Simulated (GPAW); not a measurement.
# A Fe chain with one Au atom in line: converging a transmission, part 3 of 4

Wanted: a convergence study of zero-bias transport through a Fe chain with one Au atom in line, with run times.

GPAW 26.7.0; GPAW LCAO, PAW setups; Landauer transmission from Green's functions with principal layers (ASE), zero bias.

So far, conductance (G₀): step 2 (the reference run) 1.43; step 5 (broadening: eta = 0.01) 1.29; step 6 (varying the broadening: eta = 0.05) 0.873; step 8 (width of the vacuum box) 1.47; step 9 (varying the width of the vacuum box, box 6 × 6 Å) 1.44.

**12. Width of the vacuum box, box 13 × 13 Å**

The cell differs from the one that the last finished run ended in (a 11.000 → 13.000 Å, b 11.000 → 13.000 Å).

Contents of run.py:

```python
import json
import numpy as np
from ase import Atoms
from ase.transport.calculators import TransportCalculator
from gpaw import GPAW, FermiDirac
from gpaw.lcao.tools import get_lcao_hamiltonian
from scipy.linalg import eigh

# The junction with lead layers at both ends, along the third cell vector
device = Atoms(
    ['Fe', 'Fe', 'Fe', 'Fe', 'Fe', 'Au', 'Fe', 'Fe', 'Fe', 'Fe', 'Fe'],
    positions=[
        [6.50000, 6.50000, 1.13000],
        [6.50000, 6.50000, 3.39000],
        [6.50000, 6.50000, 5.65000],
        [6.50000, 6.50000, 7.91000],
        [6.50000, 6.50000, 10.17000],
        [6.50000, 6.50000, 12.53610],
        [6.50000, 6.50000, 14.90220],
        [6.50000, 6.50000, 17.16220],
        [6.50000, 6.50000, 19.42220],
        [6.50000, 6.50000, 21.68220],
        [6.50000, 6.50000, 23.94220]],
    cell=[[13.0, 0.0, 0.0], [0.0, 13.0, 0.0], [0.0, 0.0, 25.0722]],
    pbc=True,
    magmoms=[3.0, 3.0, 3.0, 3.0, 3.0, 0.0, 3.0, 3.0, 3.0, 3.0, 3.0])

# One principal layer of the lead: the first 3 atoms of the device
lead = Atoms(
    ['Fe', 'Fe', 'Fe'],
    positions=[
        [6.50000, 6.50000, 1.13000],
        [6.50000, 6.50000, 3.39000],
        [6.50000, 6.50000, 5.65000]],
    cell=[[13.0, 0.0, 0.0], [0.0, 13.0, 0.0], [0.0, 0.0, 6.78]],
    pbc=True,
    magmoms=[3.0, 3.0, 3.0])

settings = dict(mode='lcao', basis='szp(dzp)', xc='LDA', h=0.18,
                occupations=FermiDirac(0.1), maxiter=250,
                mixer=dict(beta=0.05, nmaxold=8, weight=100.0),
                convergence=dict(density=0.0001))
energies = np.arange(-2, 2 + 1e-9, 0.05)
eta = 0.0001
n1, n2 = 1, 1
# k and -k transmit alike, so half of the mesh across the current serves
mesh = [(i, j) for i in range(n1) for j in range(n2) if (i, j) <= (-i % n1, -j % n2)]
weights = np.array([1 if (i, j) == (-i % n1, -j % n2) else 2 for i, j in mesh]) / (n1 * n2)

# [... helper functions left out ...]
fermi_lead = ground_state(lead, (1, 1, 17), 'lead.txt')
fermi_device = ground_state(device, (1, 1, 3), 'device.txt')
# [... loop over the mesh left out, but for ...]
        # Shift the lead onto the potential of the device's first layer
        shift = ((H[:, 0, 0] - H0[:, 0, 0]) / S0[0, 0]).real.mean()
# [...]
kT = 8.617333e-5 * 200
bias = [0.1, 0.2, 0.5, 1.0, 1.5, 2.0]
# [... integrals and printing left out ...]
```

The run is started by

```console
> OMP_NUM_THREADS=1 OPENBLAS_NUM_THREADS=2 python run.py
```

The log of the run:

```text
basis functions: device 99, principal layer 27
Fermi level: lead -1.0410 eV, device -1.3844 eV; lead shifted by 0.0515 eV
largest coupling past the next layer 3.94e-05 eV, largest misfit of the first layer 0.120 eV
  E-E_F (eV)   T up        T down      [channel counts left out]
    -2.000    2.5966e+00  8.7046e-01
    -1.950    2.5624e+00  8.7183e-01
    -1.900    2.5285e+00  8.7323e-01
[...]
1.950    9.7920e-01  1.0146e+00
     2.000    9.7936e-01  9.5522e-01
conductance at 200 K: 1.434 G0 a cell; thermopower -0.2241 uV/K
current from the zero-bias T(E) at 0.1 V: 11.099 uA
current from the zero-bias T(E) at 0.2 V: 22.135 uA
current from the zero-bias T(E) at 0.5 V: 54.747 uA
current from the zero-bias T(E) at 1.0 V: 104.92 uA
current from the zero-bias T(E) at 1.5 V: 151.27 uA
current from the zero-bias T(E) at 2.0 V: 194.54 uA
```

Elapsed: 82 s, on 2 threads of Arm Neoverse V2, shared host; peak memory 2.5 GiB.

Each spin. Table of transmission, zone mean by energy, zero at the Fermi level:

| energy (eV) | T, spin up | T, spin down |
| --- | --- | --- |
| -2.000 | 2.60 | 0.870 |
| -1.800 | 2.44 | 0.876 |
| -1.600 | 2.18 | 0.882 |
| -1.400 | 1.99 | 0.886 |
| -1.200 | 1.75 | 0.890 |
| -1.000 | 1.10 | 0.920 |
| -0.800 | 0.968 | 1.08 |
| -0.600 | 0.967 | 1.39 |
| -0.400 | 0.967 | 1.56 |
| -0.200 | 0.968 | 1.76 |
| 0.000 | 0.969 | 1.90 |
| 0.200 | 0.970 | 2.01 |
| 0.400 | 0.971 | 1.61 |
| 0.600 | 0.972 | 1.51 |
| 0.800 | 0.973 | 1.49 |
| 1.000 | 0.975 | 1.44 |
| 1.200 | 0.976 | 1.25 |
| 1.400 | 0.977 | 1.19 |
| 1.600 | 0.978 | 1.18 |
| 1.800 | 0.979 | 1.17 |
| 2.000 | 0.979 | 0.955 |

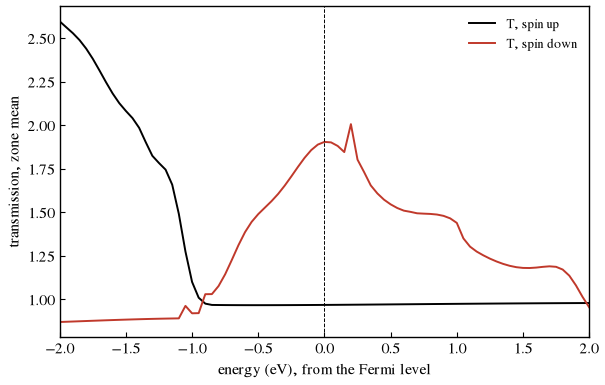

Transmission, zone mean against energy.

The conductance, 1.43 G₀, lies 0.3 % above that of the base run.

**13. Convergence in the width of the vacuum box**

The runs and the base run on one axis.

This step: convergence of the conductance (GPAW 26.7.0).

The conductance by width of the vacuum box:

| width of the vacuum box (Å) | conductance (G₀) |
| --- | --- |
| 5.00 | 1.47 |
| 6.00 | 1.44 |
| 7.50 | 1.43 |
| 9.00 | 1.43 |
| 11.00 | 1.43 |
| 13.00 | 1.43 |

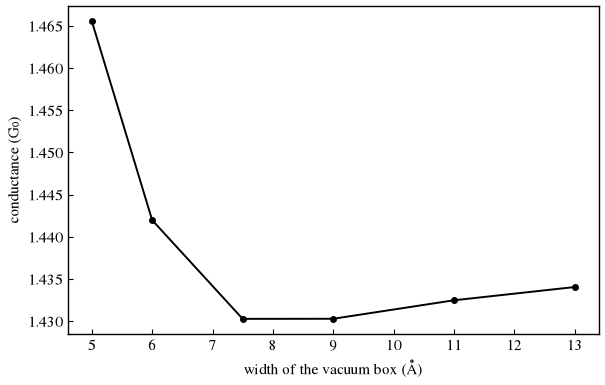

Conductance, plotted against width of the vacuum box.

**14. Periods in a principal layer**

A principal layer must be long enough that orbitals couple only to the neighbouring layers.

This step: GPAW LCAO, PAW setups; Landauer transmission from Green's functions with principal layers (ASE), zero bias (GPAW 26.7.0).

Contents of run.py:

```python
import json
import numpy as np
from ase import Atoms
from ase.transport.calculators import TransportCalculator
from gpaw import GPAW, FermiDirac
from gpaw.lcao.tools import get_lcao_hamiltonian
from scipy.linalg import eigh

# The junction with lead layers at both ends, along the third cell vector
device = Atoms(
    ['Fe', 'Fe', 'Fe', 'Fe', 'Fe', 'Au', 'Fe', 'Fe', 'Fe', 'Fe', 'Fe'],
    positions=[
        [4.50000, 4.50000, 1.13000],
        [4.50000, 4.50000, 3.39000],
        [4.50000, 4.50000, 5.65000],
        [4.50000, 4.50000, 7.91000],
        [4.50000, 4.50000, 10.17000],
        [4.50000, 4.50000, 12.53610],
        [4.50000, 4.50000, 14.90220],
        [4.50000, 4.50000, 17.16220],
        [4.50000, 4.50000, 19.42220],
        [4.50000, 4.50000, 21.68220],
        [4.50000, 4.50000, 23.94220]],
    cell=[[9.0, 0.0, 0.0], [0.0, 9.0, 0.0], [0.0, 0.0, 25.0722]],
    pbc=True,
    magmoms=[3.0, 3.0, 3.0, 3.0, 3.0, 0.0, 3.0, 3.0, 3.0, 3.0, 3.0])

# One principal layer of the lead: the first 1 atoms of the device
lead = Atoms(
    ['Fe'],
    positions=[
        [4.50000, 4.50000, 1.13000]],
    cell=[[9.0, 0.0, 0.0], [0.0, 9.0, 0.0], [0.0, 0.0, 2.26]],
    pbc=True,
    magmoms=[3.0])

settings = dict(mode='lcao', basis='szp(dzp)', xc='LDA', h=0.18,
                occupations=FermiDirac(0.1), maxiter=250,
                mixer=dict(beta=0.05, nmaxold=8, weight=100.0),
                convergence=dict(density=0.0001))
energies = np.arange(-2, 2 + 1e-9, 0.05)
eta = 0.0001
n1, n2 = 1, 1
# k and -k transmit alike, so half of the mesh across the current serves
mesh = [(i, j) for i in range(n1) for j in range(n2) if (i, j) <= (-i % n1, -j % n2)]
weights = np.array([1 if (i, j) == (-i % n1, -j % n2) else 2 for i, j in mesh]) / (n1 * n2)

# [... helper functions left out ...]
fermi_lead = ground_state(lead, (1, 1, 49), 'lead.txt')
fermi_device = ground_state(device, (1, 1, 3), 'device.txt')
# [... loop over the mesh left out, but for ...]
        # Shift the lead onto the potential of the device's first layer
        shift = ((H[:, 0, 0] - H0[:, 0, 0]) / S0[0, 0]).real.mean()
# [...]
kT = 8.617333e-5 * 200
bias = [0.1, 0.2, 0.5, 1.0, 1.5, 2.0]
# [... integrals and printing left out ...]
```

The log of the run:

```text
basis functions: device 99, principal layer 9
Fermi level: lead -0.5265 eV, device -0.8697 eV; lead shifted by 0.0382 eV
largest coupling past the next layer 5.16e-01 eV, largest misfit of the first layer 0.052 eV
  E-E_F (eV)   T up        T down      [channel counts left out]
    -2.000    2.5206e+00  9.4389e-01
    -1.950    2.4498e+00  9.6292e-01
    -1.900    2.3975e+00  9.7724e-01
    -1.850    2.3613e+00  9.8720e-01
    -1.800    2.3391e+00  9.9348e-01
    -1.750    2.3302e+00  9.9697e-01
    -1.700    2.3357e+00  9.9860e-01
    -1.650    2.3525e+00  9.9917e-01
    -1.600    2.3587e+00  9.9929e-01
    -1.550    2.3025e+00  9.9930e-01
    -1.500    2.1505e+00  9.9922e-01
    -1.450    1.9681e+00  9.9876e-01
    -1.400    1.8452e+00  9.9736e-01
    -1.350    1.7847e+00  9.9419e-01
    -1.300    1.7551e+00  9.8828e-01
    -1.250    1.7325e+00  9.7863e-01
[...]
1.650    8.9443e-01  1.1324e+00
     1.700    8.9864e-01  1.1210e+00
     1.750    9.0405e-01  1.1087e+00
     1.800    9.1057e-01  1.0994e+00
     1.850    9.1809e-01  1.0764e+00
     1.900    9.2646e-01  1.0393e+00
     1.950    9.3550e-01  9.9106e-01
     2.000    9.4499e-01  9.4167e-01
conductance at 200 K: 1.3445 G0 a cell; thermopower -2.227 uV/K
current from the zero-bias T(E) at 0.1 V: 10.408 uA
current from the zero-bias T(E) at 0.2 V: 20.763 uA
current from the zero-bias T(E) at 0.5 V: 51.365 uA
current from the zero-bias T(E) at 1.0 V: 96.965 uA
current from the zero-bias T(E) at 1.5 V: 138.69 uA
current from the zero-bias T(E) at 2.0 V: 179.25 uA
```

Wall time 50 s (2 threads); peak memory 1.4 GiB.

Numbers from this step:

* conductance: 1.344 G₀
* largest coupling past the next principal layer: 0.5159 eV
* largest misfit of the first principal layer: 0.05249 eV
* shift that aligns the lead: 0.03823 eV
* basis functions of a principal layer: 9
* transmission at the Fermi level, spin up: 0.8919
* transmission at the Fermi level, spin down: 1.801

Each spin. The transmission, zone mean by energy, zero at the Fermi level:

| energy (eV) | T, spin up | T, spin down |
| --- | --- | --- |
| -2.0000 | 2.52 | 0.944 |
| -1.7500 | 2.33 | 0.997 |
| -1.5000 | 2.15 | 0.999 |
| -1.2500 | 1.73 | 0.979 |
| -1.0000 | 1.09 | 0.875 |
| -0.7500 | 0.848 | 0.952 |
| -0.5000 | 0.819 | 1.16 |
| -0.2500 | 0.837 | 1.44 |
| 0.0000 | 0.892 | 1.80 |
| 0.2000 | 0.946 | 2.04 |
| 0.2500 | 0.958 | 1.87 |
| 0.5000 | 0.997 | 1.42 |
| 0.6000 | 0.999 | 1.39 |
| 0.7500 | 0.989 | 1.45 |
| 1.0000 | 0.948 | 1.33 |
| 1.2500 | 0.907 | 1.25 |
| 1.5000 | 0.889 | 1.17 |
| 1.7500 | 0.904 | 1.11 |
| 2.0000 | 0.945 | 0.942 |

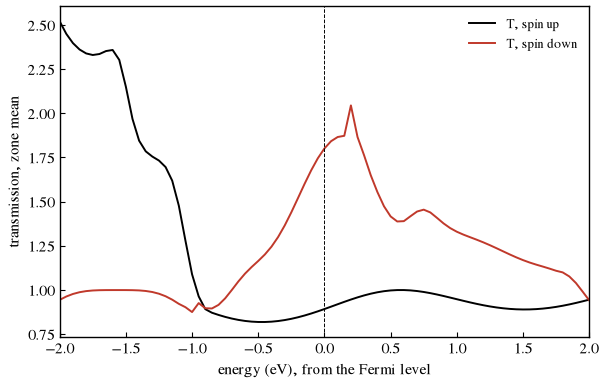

Transmission, zone mean against energy.

Not self-consistent under bias; the bias window is split evenly. Current through one cell, from the zero-bias transmission against bias:

| bias (V) | current through one cell, from the zero-bias transmission (μA) |
| --- | --- |
| 0.100 | 10.4 |
| 0.200 | 20.8 |
| 0.500 | 51.4 |
| 1.000 | 97.0 |
| 1.500 | 139 |
| 2.000 | 179 |

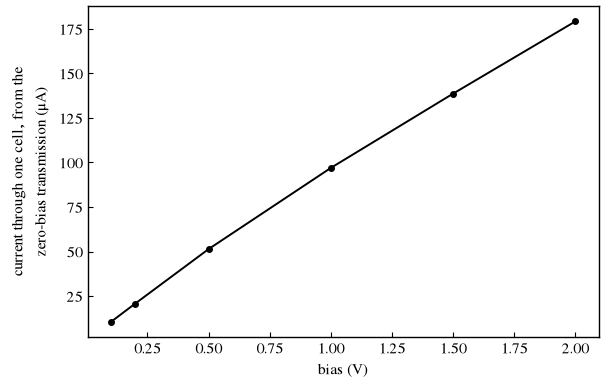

Current through one cell, from the zero-bias transmission, plotted against bias.

The conductance, 1.34 G₀, lies 6.0 % below that of the base run. Couplings past the next layer reach 0.52 eV, too large to drop without error; the matrix elements of the cell's first layer differ from the bulk lead's by up to 0.052 eV. That layer keeps its own values in the calculation, and only beyond it is the lead taken as perfect.

**15. Periods in a principal layer**

run.py: that of step 14 with these lines changed.

```diff
@@ -27,10 +27,11 @@
 
-# One principal layer of the lead: the first 1 atoms of the device
+# One principal layer of the lead: the first 2 atoms of the device
 lead = Atoms(
-    ['Fe'],
+    ['Fe', 'Fe'],
     positions=[
-        [4.50000, 4.50000, 1.13000]],
-    cell=[[9.0, 0.0, 0.0], [0.0, 9.0, 0.0], [0.0, 0.0, 2.26]],
+        [4.50000, 4.50000, 1.13000],
+        [4.50000, 4.50000, 3.39000]],
+    cell=[[9.0, 0.0, 0.0], [0.0, 9.0, 0.0], [0.0, 0.0, 4.52]],
     pbc=True,
-    magmoms=[3.0])
+    magmoms=[3.0, 3.0])
 
@@ -48,3 +49,3 @@
 # [... helper functions left out ...]
-fermi_lead = ground_state(lead, (1, 1, 49), 'lead.txt')
+fermi_lead = ground_state(lead, (1, 1, 25), 'lead.txt')
 fermi_device = ground_state(device, (1, 1, 3), 'device.txt')
```

The log of the run:

```text
basis functions: device 99, principal layer 18
Fermi level: lead -0.5423 eV, device -0.8697 eV; lead shifted by 0.0257 eV
largest coupling past the next layer 1.19e-02 eV, largest misfit of the first layer 0.036 eV
  E-E_F (eV)   T up        T down      [channel counts left out]
    -2.000    2.6185e+00  8.6619e-01
    -1.950    2.5666e+00  8.6890e-01
    -1.900    2.5213e+00  8.7151e-01
    -1.850    2.4783e+00  8.7402e-01
    -1.800    2.4346e+00  8.7643e-01
    -1.750    2.3881e+00  8.7873e-01
    -1.700    2.3385e+00  8.8093e-01
    -1.650    2.2871e+00  8.8302e-01
    -1.600    2.2358e+00  8.8500e-01
    -1.550    2.1868e+00  8.8687e-01
    -1.500    2.1409e+00  8.8861e-01
    -1.450    2.0947e+00  8.9024e-01
    -1.400    2.0367e+00  8.9173e-01
    -1.350    1.9487e+00  8.9309e-01
    -1.300    1.8327e+00  8.9431e-01
    -1.250    1.7362e+00  8.9539e-01
[...]
1.650    9.7665e-01  1.1815e+00
     1.700    9.7695e-01  1.1757e+00
     1.750    9.7725e-01  1.1655e+00
     1.800    9.7755e-01  1.1477e+00
     1.850    9.7785e-01  1.1190e+00
     1.900    9.7815e-01  1.0780e+00
     1.950    9.7845e-01  1.0272e+00
     2.000    9.7875e-01  9.7429e-01
conductance at 200 K: 1.4265 G0 a cell; thermopower 0.02099 uV/K
current from the zero-bias T(E) at 0.1 V: 11.044 uA
current from the zero-bias T(E) at 0.2 V: 22.044 uA
current from the zero-bias T(E) at 0.5 V: 54.728 uA
current from the zero-bias T(E) at 1.0 V: 105.1 uA
current from the zero-bias T(E) at 1.5 V: 151.44 uA
current from the zero-bias T(E) at 2.0 V: 194.93 uA
```

The job ended after 52 s (2 threads; peak memory 1.5 GiB).

Numbers from this step:

| Quantity | Value |
| --- | --- |
| conductance | 1.426 G₀ |
| largest coupling past the next principal layer | 0.01190 eV |
| largest misfit of the first principal layer | 0.03620 eV |
| shift that aligns the lead | 0.02568 eV |
| basis functions of a principal layer | 18 |
| transmission at the Fermi level, spin up | 0.9677 |
| transmission at the Fermi level, spin down | 1.889 |

Each spin. Transmission, zone mean against energy, zero at the Fermi level:

| energy (eV) | T, spin up | T, spin down |
| --- | --- | --- |
| -2.0000 | 2.62 | 0.866 |
| -1.7500 | 2.39 | 0.879 |
| -1.5000 | 2.14 | 0.889 |
| -1.2500 | 1.74 | 0.895 |
| -1.0000 | 1.14 | 0.924 |
| -0.7500 | 0.967 | 1.16 |
| -0.5000 | 0.967 | 1.48 |
| -0.2500 | 0.967 | 1.74 |
| 0.0000 | 0.968 | 1.89 |
| 0.2500 | 0.969 | 1.81 |
| 0.5000 | 0.970 | 1.56 |
| 0.7500 | 0.971 | 1.50 |
| 1.0000 | 0.973 | 1.40 |
| 1.2500 | 0.974 | 1.24 |
| 1.5000 | 0.976 | 1.19 |
| 1.7500 | 0.977 | 1.17 |
| 2.0000 | 0.979 | 0.974 |

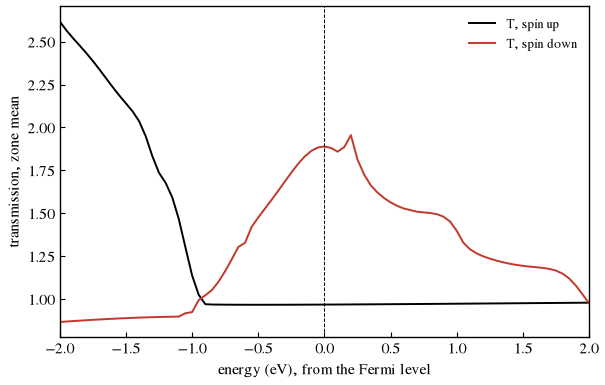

Transmission, zone mean against energy.

Not self-consistent under bias; the bias window is split evenly. Current through one cell, from the zero-bias transmission against bias:

| bias (V) | current through one cell, from the zero-bias transmission (μA) |
| --- | --- |
| 0.100 | 11.0 |
| 0.200 | 22.0 |
| 0.500 | 54.7 |
| 1.000 | 105 |
| 1.500 | 151 |
| 2.000 | 195 |

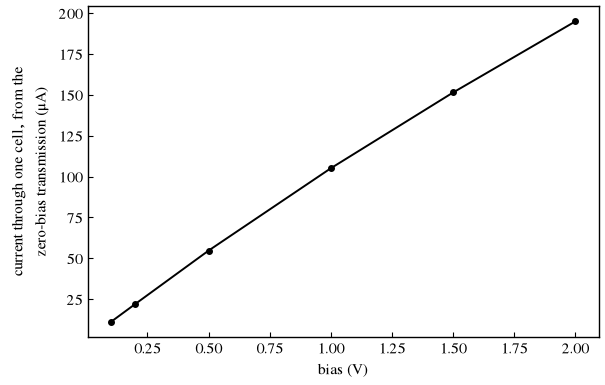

Current through one cell, from the zero-bias transmission against bias.

The conductance, 1.43 G₀, lies 0.3 % below that of the base run. Couplings past the next layer reach 0.012 eV, too large to drop without error; the matrix elements of the cell's first layer differ from the bulk lead's by up to 0.036 eV. That layer keeps its own values in the calculation, and only beyond it is the lead taken as perfect.

**16. Varying the periods in a principal layer**

run.py: that of step 15 with these lines changed.

```diff
@@ -27,11 +27,13 @@
 
-# One principal layer of the lead: the first 2 atoms of the device
+# One principal layer of the lead: the first 4 atoms of the device
 lead = Atoms(
-    ['Fe', 'Fe'],
+    ['Fe', 'Fe', 'Fe', 'Fe'],
     positions=[
         [4.50000, 4.50000, 1.13000],
-        [4.50000, 4.50000, 3.39000]],
-    cell=[[9.0, 0.0, 0.0], [0.0, 9.0, 0.0], [0.0, 0.0, 4.52]],
+        [4.50000, 4.50000, 3.39000],
+        [4.50000, 4.50000, 5.65000],
+        [4.50000, 4.50000, 7.91000]],
+    cell=[[9.0, 0.0, 0.0], [0.0, 9.0, 0.0], [0.0, 0.0, 9.04]],
     pbc=True,
-    magmoms=[3.0, 3.0])
+    magmoms=[3.0, 3.0, 3.0, 3.0])
 
@@ -49,3 +51,3 @@
 # [... helper functions left out ...]
-fermi_lead = ground_state(lead, (1, 1, 25), 'lead.txt')
+fermi_lead = ground_state(lead, (1, 1, 13), 'lead.txt')
 fermi_device = ground_state(device, (1, 1, 3), 'device.txt')
```

The log of the run:

```text
basis functions: device 99, principal layer 36
Fermi level: lead -0.5298 eV, device -0.8697 eV; lead shifted by 0.0358 eV
largest coupling past the next layer 1.11e-15 eV, largest misfit of the first layer 0.135 eV
  E-E_F (eV)   T up        T down      [channel counts left out]
    -2.000    2.6217e+00  8.6932e-01
    -1.950    2.5783e+00  8.7059e-01
    -1.900    2.5388e+00  8.7191e-01
[...]
1.950    9.7882e-01  1.0217e+00
     2.000    9.7899e-01  9.6777e-01
conductance at 200 K: 1.4311 G0 a cell; thermopower -0.03924 uV/K
current from the zero-bias T(E) at 0.1 V: 11.079 uA
current from the zero-bias T(E) at 0.2 V: 22.104 uA
current from the zero-bias T(E) at 0.5 V: 54.807 uA
current from the zero-bias T(E) at 1.0 V: 105.22 uA
current from the zero-bias T(E) at 1.5 V: 151.6 uA
current from the zero-bias T(E) at 2.0 V: 194.93 uA
```

Run time: 57 s. Hardware: 2 threads; peak memory 1.5 GiB.

The conductance equals that of the base run to 0.2 %. Couplings past the next layer reach 1.1e-15 eV, small enough to drop; the matrix elements of the cell's first layer differ from the bulk lead's by up to 0.14 eV. That layer keeps its own values in the calculation, and only beyond it is the lead taken as perfect.

**17. Convergence in the periods in a principal layer**

The runs and the base run on one axis.

This step: convergence of the conductance (GPAW 26.7.0).

Table of conductance by periods in a principal layer:

| periods in a principal layer | conductance (G₀) |
| --- | --- |
| 1.00 | 1.34 |
| 2.00 | 1.43 |
| 3.00 | 1.43 |
| 4.00 | 1.43 |

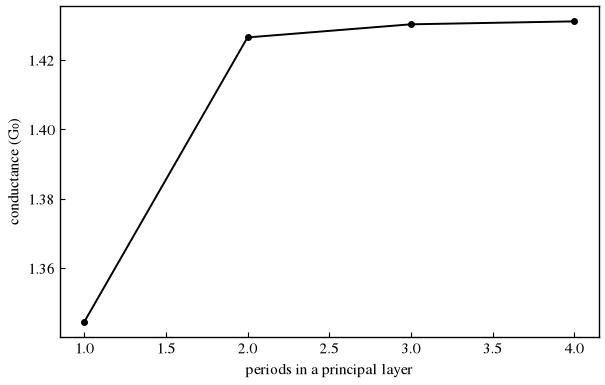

Conductance, plotted against periods in a principal layer.

[end of part 3 of 4]

[Logs are printed without paths, hosts, clocks, repeated set-up lines and the standing remarks that a program may print on its own settings, such as how far it seeks lower states.]

[Hosts, paths, dates, database ids (printed as entryN), source tags and the programs' standing remarks are cut or masked in the printed files.]
